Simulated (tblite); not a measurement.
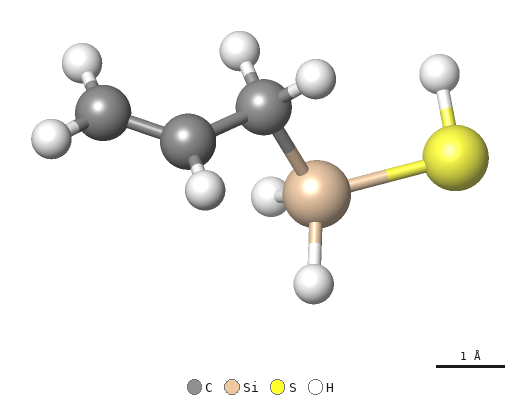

C$_{3}$H$_{8}$SSi, before the relaxation. A ball-and-stick model, seen from a free direction.

Level of theory: GFN2-xTB geometry optimisation, dihedral held, gas phase in tblite.

```xyz
13

C    -1.3480    1.4943    0.7286
C    -1.1398    0.4003   -0.0097
C    -0.3370   -0.7961    0.4913
Si    1.2223   -1.1600   -0.4725
S     1.6104   -3.2801   -0.3863
H    -0.9666    1.6083    1.7324
H    -1.9456    2.3214    0.3284
H    -1.5630    0.3392   -0.9934
H    -0.9949   -1.6744    0.4336
H    -0.0946   -0.6716    1.5519
H     1.0817   -0.7596   -1.8859
H     2.3766   -0.4622    0.1423
H     1.5687   -3.3872    0.9515
```

### Predict the outcome.

The atom that moves furthest after the best rigid fit is H6 (0.19 Å). Largest moves by element: H 0.19 Å, S 0.17 Å, C 0.11 Å, Si 0.10 Å. Near-neighbour distances that change, for instance: C3–Si4 1.869 → 1.909 Å, C2–C3 1.525 → 1.489 Å, Si4–H12 1.482 → 1.460 Å, Si4–H11 1.476 → 1.455 Å. Bond angles that change, for instance: S5–Si4–H11 108.8° → 102.2°, C2–C3–Si4 115.0° → 110.7°, C3–C2–H8 117.7° → 115.3°. Over 70 geometry steps the energy falls by 2.36 kcal/mol.

Final geometry:

```xyz
13

C    -1.2669    1.4991    0.6683
C    -1.1666    0.3435    0.0376
C    -0.4220   -0.8385    0.5522
Si    1.2061   -1.0823   -0.4149
S     1.7145   -3.1764   -0.4620
H    -0.8151    1.6571    1.6344
H    -1.8064    2.3331    0.2538
H    -1.6271    0.2125   -0.9328
H    -1.0463   -1.7287    0.4455
H    -0.2073   -0.7096    1.6143
H     1.0747   -0.7656   -1.8287
H     2.3002   -0.3504    0.2172
H     1.5324   -3.4215    0.8272
```

After the run, drawn alike:

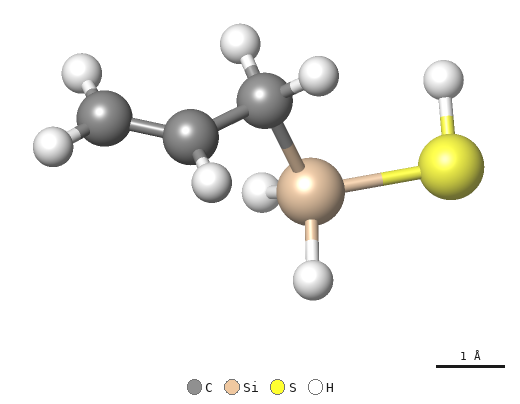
